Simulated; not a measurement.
## AlN₂H₇F₂: molecular dynamics (part 1 of 2)

System: AlN₂H₇F₂.
Method: UKS CAM-B3LYP-D4/6-31G.

It belongs to a series of runs on one base structure; here: dynamics from the highest image of the converged band. Figures and captions count atoms from 1; the log counts them from 0 in places.

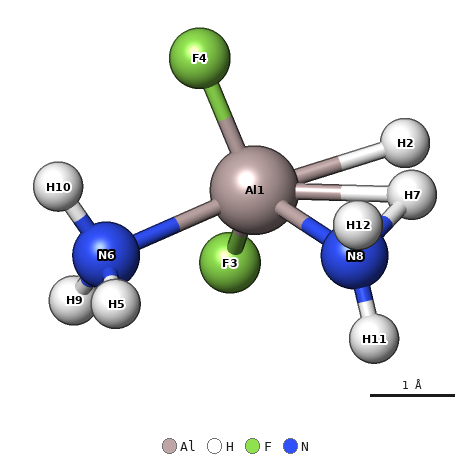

*The structure as given in the input (ball-and-stick view, seen at a tilt; atoms are numbered from 1 in the order of the input). Sticks mark near contacts.*

Bond lengths as drawn: Al–F 1.72 Å, Al–H 1.92 to 1.93 Å, Al–N 1.94 to 2.06 Å and H–N 1.02 to 1.32 Å.

**Input**
```yaml
crystal:
  periodic: [false, false, false]
  atoms:
    - { symbol: Al, position_ang: [-0.442106, -0.151762, -0.559702] }
    - { symbol: H, position_ang: [0.159528, 0.218641, -2.34668] }
    - { symbol: F, position_ang: [-0.625124, -1.854115, -0.744529] }
    - { symbol: F, position_ang: [-1.791433, 0.920012, -0.567935] }
    - { symbol: H, position_ang: [0.023402, -0.115277, 2.04537] }
    - { symbol: "N", position_ang: [-0.757661, -0.405255, 1.464526] }
    - { symbol: H, position_ang: [0.961215, 0.505938, -1.7082] }
    - { symbol: "N", position_ang: [1.3507, 0.58784, -0.450508] }
    - { symbol: H, position_ang: [-0.948784, -1.399885, 1.572766] }
    - { symbol: H, position_ang: [-1.589794, 0.149054, 1.659426] }
    - { symbol: H, position_ang: [2.151787, 0.001615, -0.227613] }
    - { symbol: H, position_ang: [1.508071, 1.542992, -0.137023] }
magnetization:
  spin_polarized: true
basis:
  gaussian: { orbitals: "6-31G" }
hamiltonian:
  xc: cam_b3lyp
  dispersion: d4
md:
  timestep: 0.5
  n_steps: 130
  ensemble: nve
  temperature: 100.0
  initial_velocities: maxwell_boltzmann
  seed: 8896
```

Machine: 2 threads of Arm Neoverse N1, 16 GiB of memory available, shared host.

Run as:
```bash
dft run input.yaml --threads 2 --pin off --max-ram 3072MiB --backend cpu --events-out ev --progress --plain --runs-dir out
```

**The program's output**
```
Engine: dft, aarch64-unknown-linux-gnu
Functional definition: CAM-B3LYP
  parameter alpha = 0.19
  parameter beta = 0.46
  parameter omega = 0.33/bohr
  parameter ac = 0.81
  exchange = (1 - alpha - beta)*b88_x + beta*b88_x_sr(omega) + alpha*exact_x + beta*exact_x_lr(omega)
  correlation = (1 - ac)*vwn5_c + ac*lyp_c
864 factors; integrals over basis functions are off by at most 4.7e-4 eV
354 factors; integrals over basis functions are off by at most 3.4e-7 eV
mean field evaluation 1: about -15114.4653 eV, gradient 5.1e1 eV
mean field evaluation 2: about -15111.8529 eV, gradient 5.9e1 eV
mean field evaluation 4: about -15123.5169 eV, gradient 1.8e0 eV
mean field evaluation 8: about -15123.5185 eV, gradient 1.1e-1 eV
mean field -15123.51857778 eV, -555.7790566443 hartree, gradient 3.9e-5 eV, S^2 0.000000; 0 other end points of the search recorded, 0 dependent functions left out
the calculation of the forces begins
reference -15123.51871088 eV, -555.7790615355 hartree; 26, 26 occupied and 37, 37 virtual orbitals, 864 factors
md step     0: t =     0.00 fs  T =   100.0 K  F+E_penalty+E_count = -15123.69567786 eV  E_kin = 0.129260 eV  conserved = -15123.56641786 eV  (27 SCF iters)
these checks for a lower state are left out or cut short: starts, cluster_reference, orbital_swaps, neighbouring_geometries, increment
864 factors; integrals over basis functions are off by at most 4.7e-4 eV
354 factors; integrals over basis functions are off by at most 3.4e-7 eV
mean field evaluation 16: about -15123.5241 eV, gradient 3.4e-1 eV
mean field -15123.51593755 eV, -555.7789596177 hartree, gradient 6.7e-6 eV, S^2 0.000000; 0 other end points of the search recorded, 0 dependent functions left out
the calculation of the forces begins
reference -15123.51607061 eV, -555.7789645075 hartree; 26, 26 occupied and 37, 37 virtual orbitals, 864 factors
md step     1: t =     0.50 fs  T =    97.8 K  F+E_penalty+E_count = -15123.69276187 eV  E_kin = 0.126404 eV  conserved = -15123.56635748 eV  (24 SCF iters)
[... from here on the SCF iterations and repeated set-up lines of each step are left out, up to the last step ...]
md step     2: t =     1.00 fs  T =    91.9 K  F+E_penalty+E_count = -15123.68503073 eV  E_kin = 0.118818 eV  conserved = -15123.56621239 eV  (24 SCF iters)
md step     3: t =     1.50 fs  T =    84.1 K  F+E_penalty+E_count = -15123.67473763 eV  E_kin = 0.108696 eV  conserved = -15123.56604196 eV  (24 SCF iters)
md step     4: t =     2.00 fs  T =    76.3 K  F+E_penalty+E_count = -15123.66454712 eV  E_kin = 0.098639 eV  conserved = -15123.56590800 eV  (24 SCF iters)
md step     5: t =     2.50 fs  T =    70.2 K  F+E_penalty+E_count = -15123.65656467 eV  E_kin = 0.090713 eV  conserved = -15123.56585214 eV  (23 SCF iters)
md step     6: t =     3.00 fs  T =    66.4 K  F+E_penalty+E_count = -15123.65167556 eV  E_kin = 0.085792 eV  conserved = -15123.56588367 eV  (24 SCF iters)
md step     7: t =     3.50 fs  T =    64.5 K  F+E_penalty+E_count = -15123.64939996 eV  E_kin = 0.083422 eV  conserved = -15123.56597754 eV  (22 SCF iters)
md step     8: t =     4.00 fs  T =    63.6 K  F+E_penalty+E_count = -15123.64828577 eV  E_kin = 0.082201 eV  conserved = -15123.56608500 eV  (23 SCF iters)
md step     9: t =     4.50 fs  T =    62.3 K  F+E_penalty+E_count = -15123.64667882 eV  E_kin = 0.080528 eV  conserved = -15123.56615090 eV  (23 SCF iters)
md step    10: t =     5.00 fs  T =    59.9 K  F+E_penalty+E_count = -15123.64358897 eV  E_kin = 0.077454 eV  conserved = -15123.56613467 eV  (24 SCF iters)
md step    11: t =     5.50 fs  T =    56.7 K  F+E_penalty+E_count = -15123.63931389 eV  E_kin = 0.073284 eV  conserved = -15123.56603036 eV  (24 SCF iters)
md step    12: t =     6.00 fs  T =    53.9 K  F+E_penalty+E_count = -15123.63551267 eV  E_kin = 0.069636 eV  conserved = -15123.56587620 eV  (24 SCF iters)
md step    13: t =     6.50 fs  T =    53.3 K  F+E_penalty+E_count = -15123.63459507 eV  E_kin = 0.068852 eV  conserved = -15123.56574327 eV  (24 SCF iters)
md step    14: t =     7.00 fs  T =    56.4 K  F+E_penalty+E_count = -15123.63861953 eV  E_kin = 0.072919 eV  conserved = -15123.56570065 eV  (24 SCF iters)
md step    15: t =     7.50 fs  T =    63.8 K  F+E_penalty+E_count = -15123.64823991 eV  E_kin = 0.082466 eV  conserved = -15123.56577366 eV  (25 SCF iters)
md step    16: t =     8.00 fs  T =    74.6 K  F+E_penalty+E_count = -15123.66232715 eV  E_kin = 0.096402 eV  conserved = -15123.56592523 eV  (25 SCF iters)
md step    17: t =     8.50 fs  T =    87.0 K  F+E_penalty+E_count = -15123.67854158 eV  E_kin = 0.112466 eV  conserved = -15123.56607586 eV  (25 SCF iters)
md step    18: t =     9.00 fs  T =    99.3 K  F+E_penalty+E_count = -15123.69455185 eV  E_kin = 0.128402 eV  conserved = -15123.56614960 eV  (25 SCF iters)
md step    19: t =     9.50 fs  T =   110.7 K  F+E_penalty+E_count = -15123.70921568 eV  E_kin = 0.143102 eV  conserved = -15123.56611354 eV  (25 SCF iters)
md step    20: t =    10.00 fs  T =   121.6 K  F+E_penalty+E_count = -15123.72311557 eV  E_kin = 0.157125 eV  conserved = -15123.56599051 eV  (25 SCF iters)
md step    21: t =    10.50 fs  T =   133.4 K  F+E_penalty+E_count = -15123.73823832 eV  E_kin = 0.172391 eV  conserved = -15123.56584700 eV  (25 SCF iters)
md step    22: t =    11.00 fs  T =   147.9 K  F+E_penalty+E_count = -15123.75698496 eV  E_kin = 0.191220 eV  conserved = -15123.56576465 eV  (27 SCF iters)
md step    23: t =    11.50 fs  T =   166.4 K  F+E_penalty+E_count = -15123.78093146 eV  E_kin = 0.215118 eV  conserved = -15123.56581325 eV  (25 SCF iters)
md step    24: t =    12.00 fs  T =   188.6 K  F+E_penalty+E_count = -15123.80978711 eV  E_kin = 0.243763 eV  conserved = -15123.56602458 eV  (25 SCF iters)
md step    25: t =    12.50 fs  T =   212.4 K  F+E_penalty+E_count = -15123.84095038 eV  E_kin = 0.274579 eV  conserved = -15123.56637122 eV  (25 SCF iters)
md step    26: t =    13.00 fs  T =   234.6 K  F+E_penalty+E_count = -15123.86998404 eV  E_kin = 0.303234 eV  conserved = -15123.56674980 eV  (26 SCF iters)
md step    27: t =    13.50 fs  T =   251.6 K  F+E_penalty+E_count = -15123.89221389 eV  E_kin = 0.325226 eV  conserved = -15123.56698740 eV  (26 SCF iters)
md step    28: t =    14.00 fs  T =   261.8 K  F+E_penalty+E_count = -15123.90527235 eV  E_kin = 0.338367 eV  conserved = -15123.56690555 eV  (26 SCF iters)
md step    29: t =    14.50 fs  T =   267.0 K  F+E_penalty+E_count = -15123.91155481 eV  E_kin = 0.345096 eV  conserved = -15123.56645843 eV  (25 SCF iters)
md step    30: t =    15.00 fs  T =   272.9 K  F+E_penalty+E_count = -15123.91859320 eV  E_kin = 0.352733 eV  conserved = -15123.56585991 eV  (25 SCF iters)
md step    31: t =    15.50 fs  T =   286.4 K  F+E_penalty+E_count = -15123.93569810 eV  E_kin = 0.370180 eV  conserved = -15123.56551851 eV  (25 SCF iters)
md step    32: t =    16.00 fs  T =   311.2 K  F+E_penalty+E_count = -15123.96800997 eV  E_kin = 0.402279 eV  conserved = -15123.56573145 eV  (25 SCF iters)
md step    33: t =    16.50 fs  T =   345.0 K  F+E_penalty+E_count = -15124.01230766 eV  E_kin = 0.445892 eV  conserved = -15123.56641584 eV  (25 SCF iters)
md step    34: t =    17.00 fs  T =   379.9 K  F+E_penalty+E_count = -15124.05825078 eV  E_kin = 0.491063 eV  conserved = -15123.56718797 eV  (24 SCF iters)
md step    35: t =    17.50 fs  T =   407.2 K  F+E_penalty+E_count = -15124.09400792 eV  E_kin = 0.526335 eV  conserved = -15123.56767318 eV  (25 SCF iters)
md step    36: t =    18.00 fs  T =   421.0 K  F+E_penalty+E_count = -15124.11191894 eV  E_kin = 0.544201 eV  conserved = -15123.56771819 eV  (25 SCF iters, 3 dispersion substeps)
md step    37: t =    18.50 fs  T =   420.6 K  F+E_penalty+E_count = -15124.11101824 eV  E_kin = 0.543632 eV  conserved = -15123.56738664 eV  (25 SCF iters, 3 dispersion substeps)
md step    38: t =    19.00 fs  T =   409.6 K  F+E_penalty+E_count = -15124.09627508 eV  E_kin = 0.529424 eV  conserved = -15123.56685071 eV  (25 SCF iters, 3 dispersion substeps)
md step    39: t =    19.50 fs  T =   394.3 K  F+E_penalty+E_count = -15124.07602457 eV  E_kin = 0.509728 eV  conserved = -15123.56629645 eV  (25 SCF iters, 3 dispersion substeps)
md step    40: t =    20.00 fs  T =   381.5 K  F+E_penalty+E_count = -15124.05904572 eV  E_kin = 0.493173 eV  conserved = -15123.56587299 eV  (25 SCF iters, 3 dispersion substeps)
md step    41: t =    20.50 fs  T =   376.3 K  F+E_penalty+E_count = -15124.05213682 eV  E_kin = 0.486461 eV  conserved = -15123.56567589 eV  (25 SCF iters, 3 dispersion substeps)
md step    42: t =    21.00 fs  T =   381.2 K  F+E_penalty+E_count = -15124.05852330 eV  E_kin = 0.492777 eV  conserved = -15123.56574669 eV  (25 SCF iters, 3 dispersion substeps)
md step    43: t =    21.50 fs  T =   395.4 K  F+E_penalty+E_count = -15124.07715832 eV  E_kin = 0.511082 eV  conserved = -15123.56607636 eV  (25 SCF iters, 3 dispersion substeps)
md step    44: t =    22.00 fs  T =   414.9 K  F+E_penalty+E_count = -15124.10290785 eV  E_kin = 0.536309 eV  conserved = -15123.56659889 eV  (26 SCF iters, 3 dispersion substeps)
md step    45: t =    22.50 fs  T =   433.7 K  F+E_penalty+E_count = -15124.12771518 eV  E_kin = 0.560541 eV  conserved = -15123.56717384 eV  (25 SCF iters, 3 dispersion substeps)
md step    46: t =    23.00 fs  T =   445.1 K  F+E_penalty+E_count = -15124.14296359 eV  E_kin = 0.575389 eV  conserved = -15123.56757461 eV  (25 SCF iters, 3 dispersion substeps)
md step    47: t =    23.50 fs  T =   445.3 K  F+E_penalty+E_count = -15124.14308135 eV  E_kin = 0.575545 eV  conserved = -15123.56753661 eV  (24 SCF iters, 3 dispersion substeps)
md step    48: t =    24.00 fs  T =   435.2 K  F+E_penalty+E_count = -15124.12948366 eV  E_kin = 0.562564 eV  conserved = -15123.56692013 eV  (25 SCF iters, 3 dispersion substeps)
md step    49: t =    24.50 fs  T =   422.7 K  F+E_penalty+E_count = -15124.11230407 eV  E_kin = 0.546364 eV  conserved = -15123.56594032 eV  (25 SCF iters, 3 dispersion substeps)
md step    50: t =    25.00 fs  T =   419.0 K  F+E_penalty+E_count = -15124.10674780 eV  E_kin = 0.541557 eV  conserved = -15123.56519031 eV  (25 SCF iters, 3 dispersion substeps)
md step    51: t =    25.50 fs  T =   432.4 K  F+E_penalty+E_count = -15124.12413820 eV  E_kin = 0.558905 eV  conserved = -15123.56523325 eV  (25 SCF iters, 3 dispersion substeps)
md step    52: t =    26.00 fs  T =   462.4 K  F+E_penalty+E_count = -15124.16372375 eV  E_kin = 0.597650 eV  conserved = -15123.56607327 eV  (25 SCF iters, 3 dispersion substeps)
md step    53: t =    26.50 fs  T =   499.4 K  F+E_penalty+E_count = -15124.21262816 eV  E_kin = 0.645478 eV  conserved = -15123.56714989 eV  (25 SCF iters, 3 dispersion substeps)
md step    54: t =    27.00 fs  T =   530.9 K  F+E_penalty+E_count = -15124.25403835 eV  E_kin = 0.686184 eV  conserved = -15123.56785483 eV  (25 SCF iters, 3 dispersion substeps)
md step    55: t =    27.50 fs  T =   548.1 K  F+E_penalty+E_count = -15124.27640315 eV  E_kin = 0.708459 eV  conserved = -15123.56794403 eV  (25 SCF iters, 3 dispersion substeps)
md step    56: t =    28.00 fs  T =   549.3 K  F+E_penalty+E_count = -15124.27751638 eV  E_kin = 0.709983 eV  conserved = -15123.56753294 eV  (25 SCF iters, 3 dispersion substeps)
md step    57: t =    28.50 fs  T =   538.6 K  F+E_penalty+E_count = -15124.26313084 eV  E_kin = 0.696244 eV  conserved = -15123.56688680 eV  (25 SCF iters, 3 dispersion substeps)
md step    58: t =    29.00 fs  T =   523.6 K  F+E_penalty+E_count = -15124.24300577 eV  E_kin = 0.676751 eV  conserved = -15123.56625480 eV  (25 SCF iters, 3 dispersion substeps)
md step    59: t =    29.50 fs  T =   511.5 K  F+E_penalty+E_count = -15124.22696566 eV  E_kin = 0.661161 eV  conserved = -15123.56580462 eV  (25 SCF iters, 3 dispersion substeps)
md step    60: t =    30.00 fs  T =   507.9 K  F+E_penalty+E_count = -15124.22211856 eV  E_kin = 0.656497 eV  conserved = -15123.56562203 eV  (25 SCF iters, 3 dispersion substeps)
md step    61: t =    30.50 fs  T =   515.0 K  F+E_penalty+E_count = -15124.23137095 eV  E_kin = 0.665641 eV  conserved = -15123.56573036 eV  (25 SCF iters, 3 dispersion substeps)
md step    62: t =    31.00 fs  T =   531.4 K  F+E_penalty+E_count = -15124.25300090 eV  E_kin = 0.686895 eV  conserved = -15123.56610584 eV  (25 SCF iters, 3 dispersion substeps)
md step    63: t =    31.50 fs  T =   552.7 K  F+E_penalty+E_count = -15124.28109265 eV  E_kin = 0.714423 eV  conserved = -15123.56666960 eV  (25 SCF iters, 3 dispersion substeps)
md step    64: t =    32.00 fs  T =   572.2 K  F+E_penalty+E_count = -15124.30692706 eV  E_kin = 0.739664 eV  conserved = -15123.56726274 eV  (26 SCF iters, 3 dispersion substeps)
md step    65: t =    32.50 fs  T =   583.3 K  F+E_penalty+E_count = -15124.32163584 eV  E_kin = 0.754001 eV  conserved = -15123.56763488 eV  (27 SCF iters, 3 dispersion substeps)
md step    66: t =    33.00 fs  T =   582.2 K  F+E_penalty+E_count = -15124.32011743 eV  E_kin = 0.752597 eV  conserved = -15123.56751996 eV  (25 SCF iters, 3 dispersion substeps)
md step    67: t =    33.50 fs  T =   571.0 K  F+E_penalty+E_count = -15124.30490057 eV  E_kin = 0.738060 eV  conserved = -15123.56684063 eV  (25 SCF iters, 3 dispersion substeps)
md step    68: t =    34.00 fs  T =   557.8 K  F+E_penalty+E_count = -15124.28689192 eV  E_kin = 0.720973 eV  conserved = -15123.56591929 eV  (25 SCF iters, 3 dispersion substeps)
md step    69: t =    34.50 fs  T =   553.0 K  F+E_penalty+E_count = -15124.28021505 eV  E_kin = 0.714835 eV  conserved = -15123.56537983 eV  (26 SCF iters, 3 dispersion substeps)
md step    70: t =    35.00 fs  T =   562.7 K  F+E_penalty+E_count = -15124.29296978 eV  E_kin = 0.727332 eV  conserved = -15123.56563808 eV  (25 SCF iters, 3 dispersion substeps)
md step    71: t =    35.50 fs  T =   583.9 K  F+E_penalty+E_count = -15124.32123131 eV  E_kin = 0.754736 eV  conserved = -15123.56649561 eV  (25 SCF iters, 3 dispersion substeps)
md step    72: t =    36.00 fs  T =   607.0 K  F+E_penalty+E_count = -15124.35190468 eV  E_kin = 0.784551 eV  conserved = -15123.56735402 eV  (25 SCF iters, 3 dispersion substeps)
md step    73: t =    36.50 fs  T =   621.8 K  F+E_penalty+E_count = -15124.37150522 eV  E_kin = 0.803754 eV  conserved = -15123.56775154 eV  (26 SCF iters, 3 dispersion substeps)
md step    74: t =    37.00 fs  T =   623.3 K  F+E_penalty+E_count = -15124.37326864 eV  E_kin = 0.805651 eV  conserved = -15123.56761796 eV  (25 SCF iters, 3 dispersion substeps)
md step    75: t =    37.50 fs  T =   612.3 K  F+E_penalty+E_count = -15124.35859592 eV  E_kin = 0.791437 eV  conserved = -15123.56715931 eV  (25 SCF iters, 3 dispersion substeps)
md step    76: t =    38.00 fs  T =   593.8 K  F+E_penalty+E_count = -15124.33418621 eV  E_kin = 0.767549 eV  conserved = -15123.56663744 eV  (25 SCF iters, 3 dispersion substeps)
md step    77: t =    38.50 fs  T =   573.9 K  F+E_penalty+E_count = -15124.30804308 eV  E_kin = 0.741807 eV  conserved = -15123.56623568 eV  (25 SCF iters, 3 dispersion substeps)
md step    78: t =    39.00 fs  T =   557.4 K  F+E_penalty+E_count = -15124.28650428 eV  E_kin = 0.720472 eV  conserved = -15123.56603223 eV  (25 SCF iters, 3 dispersion substeps)
md step    79: t =    39.50 fs  T =   546.8 K  F+E_penalty+E_count = -15124.27285275 eV  E_kin = 0.706818 eV  conserved = -15123.56603434 eV  (25 SCF iters, 3 dispersion substeps)
md step    80: t =    40.00 fs  T =   542.2 K  F+E_penalty+E_count = -15124.26708504 eV  E_kin = 0.700865 eV  conserved = -15123.56622043 eV  (25 SCF iters, 3 dispersion substeps)
md step    81: t =    40.50 fs  T =   541.3 K  F+E_penalty+E_count = -15124.26625156 eV  E_kin = 0.699701 eV  conserved = -15123.56655045 eV  (25 SCF iters, 3 dispersion substeps)
md step    82: t =    41.00 fs  T =   540.2 K  F+E_penalty+E_count = -15124.26519260 eV  E_kin = 0.698249 eV  conserved = -15123.56694401 eV  (25 SCF iters, 3 dispersion substeps)
md step    83: t =    41.50 fs  T =   534.4 K  F+E_penalty+E_count = -15124.25795353 eV  E_kin = 0.690701 eV  conserved = -15123.56725205 eV  (25 SCF iters, 3 dispersion substeps)
md step    84: t =    42.00 fs  T =   520.6 K  F+E_penalty+E_count = -15124.24019507 eV  E_kin = 0.672918 eV  conserved = -15123.56727736 eV  (24 SCF iters, 3 dispersion substeps)
md step    85: t =    42.50 fs  T =   499.2 K  F+E_penalty+E_count = -15124.21214223 eV  E_kin = 0.645247 eV  conserved = -15123.56689480 eV  (25 SCF iters, 3 dispersion substeps)
md step    86: t =    43.00 fs  T =   475.0 K  F+E_penalty+E_count = -15124.18020490 eV  E_kin = 0.613975 eV  conserved = -15123.56622990 eV  (25 SCF iters, 3 dispersion substeps)
md step    87: t =    43.50 fs  T =   455.7 K  F+E_penalty+E_count = -15124.15476809 eV  E_kin = 0.589069 eV  conserved = -15123.56569862 eV  (27 SCF iters, 3 dispersion substeps)
md step    88: t =    44.00 fs  T =   447.3 K  F+E_penalty+E_count = -15124.14389746 eV  E_kin = 0.578177 eV  conserved = -15123.56572048 eV  (25 SCF iters, 3 dispersion substeps)
md step    89: t =    44.50 fs  T =   449.4 K  F+E_penalty+E_count = -15124.14722718 eV  E_kin = 0.580908 eV  conserved = -15123.56631942 eV  (25 SCF iters, 3 dispersion substeps)
md step    90: t =    45.00 fs  T =   455.3 K  F+E_penalty+E_count = -15124.15563841 eV  E_kin = 0.588553 eV  conserved = -15123.56708541 eV  (25 SCF iters, 3 dispersion substeps)
md step    91: t =    45.50 fs  T =   456.2 K  F+E_penalty+E_count = -15124.15723708 eV  E_kin = 0.589682 eV  conserved = -15123.56755491 eV  (25 SCF iters, 3 dispersion substeps)
md step    92: t =    46.00 fs  T =   446.2 K  F+E_penalty+E_count = -15124.14430623 eV  E_kin = 0.576754 eV  conserved = -15123.56755198 eV  (25 SCF iters, 3 dispersion substeps)
md step    93: t =    46.50 fs  T =   424.7 K  F+E_penalty+E_count = -15124.11622129 eV  E_kin = 0.549021 eV  conserved = -15123.56719991 eV  (24 SCF iters, 3 dispersion substeps)
md step    94: t =    47.00 fs  T =   395.4 K  F+E_penalty+E_count = -15124.07787714 eV  E_kin = 0.511147 eV  conserved = -15123.56673058 eV  (25 SCF iters, 3 dispersion substeps)
md step    95: t =    47.50 fs  T =   363.6 K  F+E_penalty+E_count = -15124.03626828 eV  E_kin = 0.469948 eV  conserved = -15123.56631999 eV  (25 SCF iters, 3 dispersion substeps)
md step    96: t =    48.00 fs  T =   334.0 K  F+E_penalty+E_count = -15123.99771558 eV  E_kin = 0.431675 eV  conserved = -15123.56604058 eV  (26 SCF iters, 3 dispersion substeps)
md step    97: t =    48.50 fs  T =   310.0 K  F+E_penalty+E_count = -15123.96658303 eV  E_kin = 0.400682 eV  conserved = -15123.56590092 eV  (25 SCF iters, 3 dispersion substeps)
md step    98: t =    49.00 fs  T =   293.3 K  F+E_penalty+E_count = -15123.94502018 eV  E_kin = 0.379124 eV  conserved = -15123.56589586 eV  (26 SCF iters, 3 dispersion substeps)
md step    99: t =    49.50 fs  T =   283.9 K  F+E_penalty+E_count = -15123.93300740 eV  E_kin = 0.366982 eV  conserved = -15123.56602550 eV  (25 SCF iters, 3 dispersion substeps)
md step   100: t =    50.00 fs  T =   280.2 K  F+E_penalty+E_count = -15123.92842646 eV  E_kin = 0.362153 eV  conserved = -15123.56627308 eV  (26 SCF iters, 3 dispersion substeps)
```

Time and hardware: the CAM-B3LYP-D4/6-31G dynamics run behind this (12 atoms in its input) took 11 min (wall time) on 2 threads of Arm Neoverse N1. The machine was shared, so the time is rough. The program was a development build.
